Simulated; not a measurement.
## What other settings do to the phonons of (GaN)3(SiC)1 [0001] superlattice, started as wurtzite

Aim: a phonon run on (GaN)3(SiC)1 [0001] superlattice, started as wurtzite at the usual settings, then tests of other inputs against it.

Main program and level: unnamed code; DFT PBE, scalar-relativistic, plane waves, PAW.

The structure was built from a prototype and need not be the compound's stable phase.

### Step 1. The starting structure

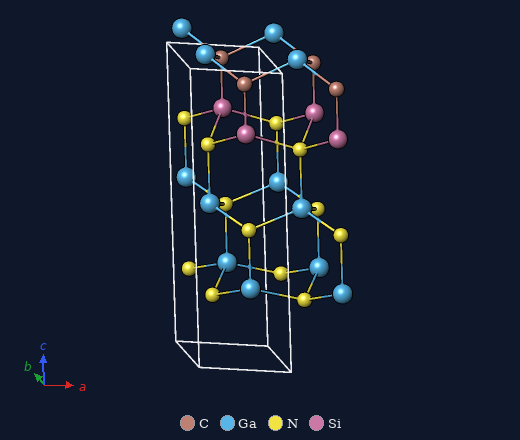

The starting structure, seen slightly off an axis (carbon pink, gallium blue, nitrogen yellow, silicon pink). 2×2×1 cells are drawn.

### Step 2. Modes at Γ

The cell comes from relaxations at this level that are not shown. The zone centre is the only wavevector solved here; it holds the modes that light can see, as far as symmetry allows. No field response is asked, since the mesh shows no gap.

File input.yaml:

```yaml
crystal:
  lattice:
    - [3.2003625773, 0.0, 0.0]
    - [-1.6001812886, 2.7715952932, 0.0]
    - [0.0, 0.0, 10.4448374334]
  atoms:
    - { symbol: C, position: [0.6666666667, 0.3333333333, 0.9298847633] }
    - { symbol: Ga, position: [0.3333333333, 0.6666666667, -0.0058197983] }
    - { symbol: Ga, position: [0.6666666667, 0.3333333333, 0.2446810726] }
    - { symbol: Ga, position: [0.3333333333, 0.6666666667, 0.4957222887] }
    - { symbol: "N", position: [0.3333333333, 0.6666666667, 0.1896574311] }
    - { symbol: "N", position: [0.6666666667, 0.3333333333, 0.44074229] }
    - { symbol: "N", position: [0.3333333333, 0.6666666667, 0.6930482512] }
    - { symbol: Si, position: [0.6666666667, 0.3333333333, 0.7620837014] }
kpoints:
  mp_grid: { grid: [12, 12, 4] }
hamiltonian:
  xc: pbe
scf:
  occupations: { method: methfessel_paxton, width: 0.2 }
output:
  eigenvalues: true
phonons:
  method: dfpt
```

On the command line:

```console
$ dft run input.yaml --threads 8 --pin off --max-ram 14336MiB --backend cpu --events-out ev --progress --plain --runs-dir out
```

Numbers of over 12 decimals in the logs are rounded to 6 here.

The program printed:

```text
Engine: dft, aarch64-unknown-linux-gnu
Pseudopotentials: kind: paw
Pseudopotential: C, paw, valence charge 4, recommended cutoff 420 eV (normal), C.paw
Pseudopotential: Ga, paw, valence charge 13, recommended cutoff 420 eV (normal), Ga.paw
Pseudopotential: N, paw, valence charge 5, recommended cutoff 420 eV (normal), N.paw
Pseudopotential: Si, paw, valence charge 4, recommended cutoff 420 eV (normal), Si.paw
Functional definition: PBE
  parameter kappa = 0.804
  parameter beta = 0.066725
  exchange = pbe_x(kappa = kappa, mu = beta*pi^2/3)
  correlation = pbe_c(beta = beta)
Crystal: 8 atoms, lattice volume = 92.647 Å³
Basis set: ecut = 420 eV, 1823 PW (Γ), exchange–correlation on 48×48×144 points (8 copies of the dense FFT grid, shifted against one another)
Bands: 39, of which v1, the nominal top of the filled ones, is band 31 counted from 1 (30 counted from 0)
Symmetry: 6 space group operations
k-points: 164 of 576 (irreducible under 2 space group operations, time reversal used)
Non-local potential: C, projectors of the file, l = 0: 2, l = 1: 2, l = 2: 1
Non-local potential: Ga, projectors of the file, l = 0: 2, l = 1: 2, l = 2: 3, l = 3: 1
Non-local potential: N, projectors of the file, l = 0: 2, l = 1: 2, l = 2: 1
Non-local potential: Si, projectors of the file, l = 0: 2, l = 1: 2, l = 2: 2
PAW form: soft (Blöchl's): semilocal exchange-correlation on the pseudo side does not see the compensation charge
PAW one-centre angular grid: C, 110 points (default); XC on 64 Gauss nodes
PAW one-centre angular grid: Ga, 590 points (default); XC on 64 Gauss nodes
PAW one-centre angular grid: N, 110 points (default); XC on 64 Gauss nodes
PAW one-centre angular grid: Si, 110 points (default); XC on 64 Gauss nodes
Initial density: superposition of atomic densities (neutral atoms: chi_scale 0, normalization atom), corrected by the library's trained network
Initial wavefunctions: pseudopotential atomic-orbital guess
Functional: x = pbe(κ = 0.804, μ = 0.219515), c = pbe(β = 0.066725)
SCF iter   1: F=—  HF=-13389.443768 eV  |F-HF|=—  |Δ(HF+E_count)|=         —  Δρ=6.71e-3  dr2=2.34e-1  ethr=1.77e-3  ⟨swp⟩=5.9  Hψ=26676  notcnv=0
preconditioner: auto → Resta (q_TF=auto, 2.552 Å⁻¹)  ε∞=4.9  [insulator: Δε(μ)=0.156 eV  Ē_g=15.433 eV  σ=0.200 eV  W_gap=0.61  n_scr=26 (ndim 8)  ℏωp=30.4 eV  f_vac=0.003  D(μ)=0.16/eV (n_scr^D=0)  ε∞_Penn≈4.9]
SCF iter   2: F=—  HF=-13389.413432 eV  |F-HF|=—  |Δ(HF+E_count)|=   3.03e-2  S|Δr|=    0.00e0  Δρ=3.10e-3  dr2=5.78e-2  ethr=3.77e-4  ⟨swp⟩=1.0  Hψ=7708  notcnv=0  defer=4
SCF iter   3: F=—  HF=-13389.402387 eV  |F-HF|=—  |Δ(HF+E_count)|=   1.10e-2  S|Δr|=    0.00e0  Δρ=1.03e-3  dr2=1.34e-3  ethr=9.32e-5  ⟨swp⟩=2.0  Hψ=7148  notcnv=0  defer=4
SCF iter   4: F=—  HF=-13389.402158 eV  |F-HF|=—  |Δ(HF+E_count)|=   2.30e-4  S|Δr|=    0.00e0  Δρ=6.24e-4  dr2=3.42e-4  ethr=2.15e-6  ⟨swp⟩=2.0  Hψ=11821  notcnv=0  defer=24
SCF iter   5: F=—  HF=-13389.401950 eV  |F-HF|=—  |Δ(HF+E_count)|=   2.08e-4  S|Δr|=    0.00e0  Δρ=1.96e-4  dr2=7.06e-5  ethr=5.51e-7  ⟨swp⟩=2.0  Hψ=10534  notcnv=0  defer=24
SCF iter   6: F=—  HF=-13389.401943 eV  |F-HF|=—  |Δ(HF+E_count)|=   6.92e-6  S|Δr|=    0.00e0  Δρ=5.59e-5  dr2=7.55e-6  ethr=1.14e-7  ⟨swp⟩=2.0  Hψ=9106  notcnv=0  defer=24
SCF iter   7: F=—  HF=-13389.401944 eV  |F-HF|=—  |Δ(HF+E_count)|=   1.89e-7  S|Δr|=    0.00e0  Δρ=2.58e-5  dr2=5.43e-7  ethr=1.22e-8  ⟨swp⟩=2.0  Hψ=10524  notcnv=0  defer=24
SCF iter   8: F=—  HF=-13389.401944 eV  |F-HF|=—  |Δ(HF+E_count)|=   6.11e-8  S|Δr|=    0.00e0  Δρ=9.61e-6  dr2=1.01e-7  ethr=8.77e-10  ⟨swp⟩=2.0  Hψ=10817  notcnv=0  defer=24
SCF iter   9: F=—  HF=-13389.401944 eV  |F-HF|=—  |Δ(HF+E_count)|=   2.18e-8  S|Δr|=    0.00e0  Δρ=2.60e-6  dr2=7.37e-9  ethr=1.64e-10  ⟨swp⟩=2.0  Hψ=10950  notcnv=0  defer=24
SCF iter  10: F=—  HF=-13389.401944 eV  |F-HF|=—  |Δ(HF+E_count)|=   4.29e-9  S|Δr|=    0.00e0  Δρ=7.31e-7  dr2=1.13e-9  ethr=1.19e-11  ⟨swp⟩=2.1  Hψ=9787  notcnv=0  defer=24
SCF iter  11: F=—  HF=-13389.401944 eV  |F-HF|=—  |Δ(HF+E_count)|=  1.71e-10  S|Δr|=    0.00e0  Δρ=1.41e-7  dr2=2.51e-11  ethr=1.83e-12  ⟨swp⟩=2.0  Hψ=9019  notcnv=0  defer=24
SCF iter  12: F=-13389.401944 eV  HF=-13389.401944 eV  |F-HF|=3.64e-12  |Δ(HF+E_count)|=  1.82e-11  S|Δr|=    0.00e0  Δρ=5.18e-8  dr2=2.29e-12  ethr=1.00e-12  ⟨swp⟩=11.8  Hψ=33313  notcnv=0
SCF 1 converged in 12 iterations: F = -13389.401944 eV  dr2 = 2.29e-12
  greatest PAW one-centre occupation: 0.996 electrons in one spin orbital (limit 2), on the Ga atom at site 3 (counted from 0), in its partial waves of l = 2
DFPT response loops at Γ: preconditioner auto → Kerker (q_TF=auto, 2.552 Å⁻¹) (partly filled bands, converged f_vac=0.003); β = 1.00, the filter's whole step (`scf.mixing.beta` (0.50) is not read by the response loops under this deck's `scf.mixing.preconditioner`; to damp them name `kerker` or `kerker_dos`, under which they read `scf.mixing.beta`, and type it under 1.00, their step now; both keys bind the ground state too); Broyden in place of MSR1
SCF converged after 12 iterations
Stability not checked: this state was not tested for a lower state beside it, because cold or Methfessel-Paxton smearing, or corrected tetrahedra, fill the levels in a way that the test cannot read (fill_not_monotonic; see scf.lower_state_search)
Free energy (F): -13389.401944 eV
Harris-Foulkes:  -13389.401944 eV  (|F-HF|=3.64e-12)
Internal energy: -13389.401404 eV  (E = F + TS)
E sigma→0 (E₀):  -13389.401809 eV
Entropy (-TS):   -0.000539 eV (-0.067 meV/atom)
Fermi energy:    11.049943 eV
Step filling:    the computed levels leave a gap of 0.0000 eV = 0.0 smearing widths at the electron count; against every level under it full and every level over it empty, smearing changes F+E_penalty+E_count by -0.304 meV and its σ→0 estimate by -0.169 meV
--- Per-component energies (eV) ---
  E_band       = -11.782178
  E_kinetic    = 871.572220
  E_local      = -7076.822023  (includes V_loc(G=0)·N_el)
  E_nonlocal   = 1471.536398
  E_hartree    = 3273.984826
  E_xc         = -490.530316
  E_vxc        = -509.877044  (∫ρ·V_xc dr)
  E_paw        = -6969.722027  (= ΣΔE_a)
  E_vpaw       = -1316.161354  (= ΣTr[D̂ρ^β])
  E_aug_tail   = -0.000023  (compensation charges beyond the density's cutoff)
  E_ewald      = -4469.420459
  E_smearing   = -0.000539  (= −TS)
  E_closure    = 0.000000  (closes the sum)
  Σ components = -13389.401944   (vs F -13389.401944, Δ=0.00e0)
--- Band table (eV; the first three rows and the last of 164) ---
  k-point 0: bands = [... 27 lower, 8.8746, 8.9676, 10.4520, 11.0694, 11.0694, 11.9955, 13.1920, 15.8386, ... 4 higher]
  k-point 1: bands = [... 27 lower, 8.8768, 8.8768, 10.7266, 11.0687, 11.0687, 12.0017, 13.1245, 15.8365, ... 4 higher]
  k-point 2: bands = [... 27 lower, 8.8792, 8.8792, 10.9451, 11.0682, 11.0682, 12.0104, 13.0495, 15.7856, ... 4 higher]
  k-point 163: bands = [... 27 lower, 6.3534, 7.6196, 7.8351, 8.1420, 13.5177, 14.0894, 14.7338, 15.1346, ... 4 higher]
--- Phonons (Γ-DFPT): 16 representative perturbations + reference, on 164 of 576 k-points (Σ response iterations 62) ---
  k mesh reduced under 2 symmetry operations, with k and −k counted as one. Each operation leaves every solved perturbation unchanged. A smaller set is not used because it would not reduce the number of displacements times k-points to solve
  ASR residual: 7.816e-5 → 0.000e0 eV/Å²; symmetrization residual: 1.083e-5 eV/Å²
  ASR residual per site (eV/Å²): 2.53e-5 1.90e-5 4.19e-6 7.73e-6 1.20e-5 1.65e-5 6.35e-5 7.82e-5
  Γ frequencies (cm⁻¹): 0.00 0.00 0.00 101.69 101.69 117.13 117.13 174.44 174.44 217.88 235.21 348.33 371.79 371.79 485.01 580.06 580.06 583.07 583.07 597.20 597.20 606.20 655.30 939.59
  non-analytic LO–TO correction: not included (Born effective charges unavailable; polar crystals: no LO–TO splitting at Γ)
```

The job ended after 2.3 min (8 threads of Arm Neoverse V2, shared host; peak memory 2.3 GiB; 17 min of CPU time).

This step gave:

| Property | Result |
| --- | --- |
| volume per atom | 11.58 Å³ |
| gap on the k-mesh | 0 eV |
| sum-rule residual before enforcement | 7.82e-5 eV/Å² |
| point group | 3m |
| highest optical mode at the zone centre (no LO-TO term) | 939.6 cm⁻¹ |
| lowest optical zone-centre mode | 101.7 cm⁻¹ |

Patterns of degenerate modes are one choice out of their space. Modes at Γ, with each element's share of the kinetic energy:

```csv
mode,frequency (cm⁻¹),symmetry,C %,Ga %,N %,Si %
1,0.0,acoustic,4,72,14,10
2,0.0,acoustic,4,72,14,10
3,0.0,acoustic,4,72,14,10
4,101.7,E,6,83,7,3
5,101.7,E,6,83,7,3
6,117.1,E,1,76,15,7
7,117.1,E,1,76,15,7
8,174.4,E,1,27,24,48
9,174.4,E,1,27,24,48
10,217.9,A1,3,88,5,4
11,235.2,A1,2,81,8,9
12,348.3,A1,9,42,17,32
13,371.8,E,1,1,68,30
14,371.8,E,1,1,68,30
15,485.0,A1,0,10,78,12
16,580.1,E,0,16,84,0
17,580.1,E,0,16,84,0
18,583.1,E,0,14,86,0
19,583.1,E,0,14,86,0
20,597.2,E,87,12,1,1
21,597.2,E,87,12,1,1
22,606.2,A1,0,5,95,0
23,655.3,A1,5,3,81,11
24,939.6,A1,76,1,1,22
```

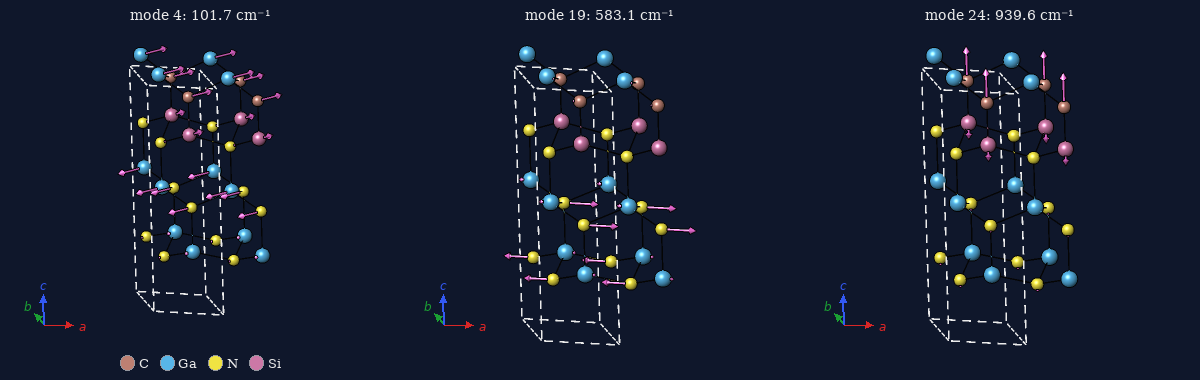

Displacement patterns of modes 4, 19 and 24 at Γ; arrows are exaggerated. 2×2×1 cells are drawn.

Before it was imposed, the acoustic sum rule was missed by 7.8e-5 eV/Å². Small misses are needed for a sound result but don't prove that mesh and cutoff are converged. The lowest optical mode is real, 102 cm⁻¹.

### Step 3. Test: finite displacements in the unit cell alone

The change under test: finite displacements in the unit cell alone. Against the base run the input also has a cap on SCF iterations.

input.yaml: that of step 2 with these lines changed.

```diff
@@ -20,2 +20,3 @@
   occupations: { method: methfessel_paxton, width: 0.2 }
+  max_iter: 60
 output:
@@ -23,2 +24,2 @@
 phonons:
-  method: dfpt
+  method: fd
```

The program printed:

```text
Error: invalid value for `phonons.supercell`: required by the finite-displacement method on a deck with neither qmesh nor qpoints — the diagonal repeat sets the real-space truncation of the force constants; set supercell: [n1, n2, n3], or qmesh: [n1, n2, n3] to solve the wavevectors of that mesh each in its own smallest supercell, or method: dfpt for the supercell-free response
```

It took 0.02 s on 8 threads; peak memory 0.03 GiB.

The program refused the input before any cycle.

The program's message: “Error: invalid value for `phonons.supercell`: required by the finite-displacement method on a deck with neither qmesh nor qpoints — the diagonal repeat sets the real-space truncation of the force cons …”

The fault put into the input: finite displacements without a supercell.

### Step 4. Test: spin polarisation on

The change under test: spin polarisation on. A non-magnetic cell should fall back to the same result. Against the base run the input also has Gaussian smearing of 0.05 eV.

input.yaml: that of step 3 with these lines changed.

```diff
@@ -6,3 +6,3 @@
   atoms:
-    - { symbol: C, position: [0.6666666667, 0.3333333333, 0.9298847633] }
+    - { symbol: C, position: [0.6666666667, 0.3333333333, 0.9298847633], spin: 1.0 }
     - { symbol: Ga, position: [0.3333333333, 0.6666666667, -0.0058197983] }
@@ -19,7 +19,9 @@
 scf:
-  occupations: { method: methfessel_paxton, width: 0.2 }
-  max_iter: 60
+  occupations: { method: gaussian, width: 0.05 }
 output:
   eigenvalues: true
+  populations: true
+magnetization:
+  spin_polarized: true
 phonons:
-  method: fd
+  method: dfpt
```

The program printed:

```text
[...]
Crystal: 8 atoms, lattice volume = 92.647 Å³
Basis set: ecut = 420 eV, 1823 PW (Γ), exchange–correlation on 48×48×144 points (8 copies of the dense FFT grid, shifted against one another)
Bands: 40, of which v1, the nominal top of the filled ones, is band 31 counted from 1 (30 counted from 0)
[... 1 set-up line as in the run before ...]
[...]
k-points: 69 of 576 (time reversal used)
[...]
Starting moments: Σ|m| = 1 μB on 1 of 8 sites
[...]
SCF 1 converged in 16 iterations: F = -13389.402019 eV  dr2 = 2.87e-10
[...]
Bands: 39, of which v1, the nominal top of the filled ones, is band 31 counted from 1 (30 counted from 0)
k-points: 164 of 576 (irreducible under 2 space group operations, time reversal used)
[...]
Stability of the state it starts from, as read at its close in the collinear treatment: not read negative (Ritz values of 1 − χ₀K, real part plus size of imaginary part, from 0.64 to 0.65, by its mixing steps under the symmetry group of the SCF that read it); its run was given moments
iter 1 solved again at ethr=3.61e-7 eV; its pass at ethr=3.10e-3 eV (dr2=2.24e-4 eV) is discarded
SCF iter   1: F=—  HF=-13389.402020 eV  |F-HF|=—  |Δ(HF+E_count)|=         —  Δρ=3.85e-7 (↑3.85e-7 ↓3.85e-7)  dr2=4.17e-10  dr2_m=0.00e0  M=0.000 μB ∫|m|=0.000 μB  β_m=0.30  ethr=3.61e-7  ⟨swp⟩=3.0  Hψ=42565  notcnv=0
eigensolver tolerance schedule: the retry pair's looser diagonalisation over-reported the residual by 537565.90 of it (diagonalisation noise at an unbounded share of the residual, at the tolerance the schedule requests for it); recorded, not acted on — ethr = c·dr2/N_el stays at c = 1.0e-1
[...]
spin=Collinear: Kerker preconditioning applied to the charge; magnetization (m = ρ↑ − ρ↓) channel mixes plain (no charge-response kernel on spin).
SCF iter   2: F=—  HF=-13389.402019 eV  |F-HF|=—  |Δ(HF+E_count)|=   1.03e-6  Δρ=2.04e-7 (↑2.04e-7 ↓2.04e-7)  dr2=1.27e-10  dr2_m=0.00e0  M=0.000 μB ∫|m|=0.000 μB  β_m=0.32  ethr=1.00e-12  ⟨swp⟩=3.8  Hψ=17160  notcnv=0
[...]
SCF iter   5: F=-13389.402019 eV  HF=-13389.402019 eV  |F-HF|=3.64e-12  |Δ(HF+E_count)|=  1.09e-11  Δρ=2.16e-8 (↑2.16e-8 ↓2.16e-8)  dr2=4.45e-12  dr2_m=0.00e0  M=0.000 μB ∫|m|=0.000 μB  ethr=1.00e-12  ⟨swp⟩=5.5  Hψ=24046  notcnv=0
SCF 2 converged in 5 iterations: F = -13389.402019 eV  dr2 = 4.45e-12
[...]
SCF converged after 5 iterations
Magnetization: 0.0000 μB (31.0000 up, 31.0000 down)
Absolute magnetization: 0.0000 μB (∫|ρ↑−ρ↓|)
[...]
Per-site moments (μB) at R_I (Å): [(0.0, 0.722970), (0.0, 0.810968), (0.0, 0.798206), (0.0, 0.798151), (0.0, 0.798206), (0.0, 0.798151), (0.0, 0.818170), (0.0, 0.722970)]
Free energy (F): -13389.402019 eV
[...]
Internal energy: -13389.401427 eV  (E = F + TS)
E sigma→0 (E₀):  -13389.401723 eV
Entropy (-TS):   -0.000592 eV (-0.074 meV/atom)
Fermi energy:    11.033441 eV
[...]
--- Band table (eV; the first three rows and the last of 328) ---
  k-point 0 ↑: bands = [... 27 lower, 8.8735, 8.9672, 10.4516, 11.0713, 11.0713, 11.9946, 13.1911, 15.8395, ... 4 higher]
  k-point 1 ↑: bands = [... 27 lower, 8.8757, 8.8757, 10.7262, 11.0706, 11.0706, 12.0007, 13.1235, 15.8374, ... 4 higher]
  k-point 2 ↑: bands = [... 27 lower, 8.8782, 8.8782, 10.9448, 11.0701, 11.0701, 12.0094, 13.0485, 15.7865, ... 4 higher]
  k-point 163 ↓: bands = [... 27 lower, 6.3528, 7.6205, 7.8355, 8.1426, 13.5183, 14.0889, 14.7332, 15.1339, ... 4 higher]
[...]
ASR residual: 6.098e-5 → 0.000e0 eV/Å²; symmetrization residual: 1.551e-5 eV/Å²
[...]
--- Löwdin populations: 8 sites ---
  site symbol       q [e]    m [muB]
     0      C      4.9191     0.0000
     1     Ga     12.3569     0.0000
     2     Ga     12.2283     0.0000
     3     Ga     12.2596     0.0000
     4      N      5.7232     0.0000
     5      N      5.7378     0.0000
     6      N      5.7686     0.0000
     7     Si      2.7976     0.0000
  spilling = 0.003371 (of n_electrons = 62.000000)
```

Wall time 4.5 min (8 threads); peak memory 3.4 GiB; 32 min of CPU time.

This step gave:

```yaml
sum_rule_residual_before_enforcement: 6.10e-5 eV/Å²
highest_optical_mode_at_the_zone_centre_no_lo_to_term: 939.9 cm⁻¹
lowest_optical_zone_centre_mode: 101.4 cm⁻¹
```

Patterns of degenerate modes are one choice out of their space. The modes at Γ (shares of kinetic energy by element, %):

```csv
mode,frequency (cm⁻¹),symmetry,C %,Ga %,N %,Si %
1,0.0,acoustic,4,72,14,10
2,0.0,acoustic,4,72,14,10
3,0.0,acoustic,4,72,14,10
4,101.4,E,6,83,7,3
5,101.4,E,6,83,7,3
6,117.1,E,1,76,15,7
7,117.1,E,1,76,15,7
8,174.3,E,1,27,24,48
9,174.3,E,1,27,24,48
10,217.9,A1,3,88,5,4
11,235.2,A1,2,81,8,9
12,349.0,A1,9,42,18,32
13,369.3,E,1,1,68,30
14,369.3,E,1,1,68,30
15,485.0,A1,0,10,78,12
16,580.0,E,0,16,84,0
17,580.0,E,0,16,84,0
18,583.1,E,0,14,86,0
19,583.1,E,0,14,86,0
20,597.4,E,87,12,1,1
21,597.4,E,87,12,1,1
22,606.3,A1,0,5,95,0
23,656.6,A1,6,3,81,11
24,939.9,A1,75,1,1,22
```

With spin polarisation on the modes at Γ move by up to 2.5 cm⁻¹.

### Step 5. What came out

| Property | Result |
| --- | --- |
| highest optical mode at the zone centre (no LO-TO term), base | 940 cm⁻¹ |
| lowest optical zone-centre mode, base | 102 cm⁻¹ |
| highest optical mode at the zone centre (no LO-TO term), spin polarisation on | 940 cm⁻¹ |
| lowest optical zone-centre mode, spin polarisation on | 101 cm⁻¹ |

In words: With finite displacements in the unit cell alone the run was refused at the start: finite displacements without a supercell. With spin polarisation on the modes at Γ move by up to 2.5 cm⁻¹. With no gap, or one that is small against the smearing, the frequencies hang on the k mesh and the smearing, most of all near Kohn anomalies. The starting cell was built on a prototype and not taken from a measurement, so the phase need not exist. These are harmonic frequencies at zero temperature: anharmonic shifts, linewidths and thermal expansion are left out.

[Logs are printed without paths, hosts, clocks, repeated set-up lines and the standing remarks that a program may print on its own settings, such as how far it seeks lower states.]

[Hosts, paths, dates, database ids (printed as entryN), source tags and the programs' standing remarks are cut or masked in the printed files.]
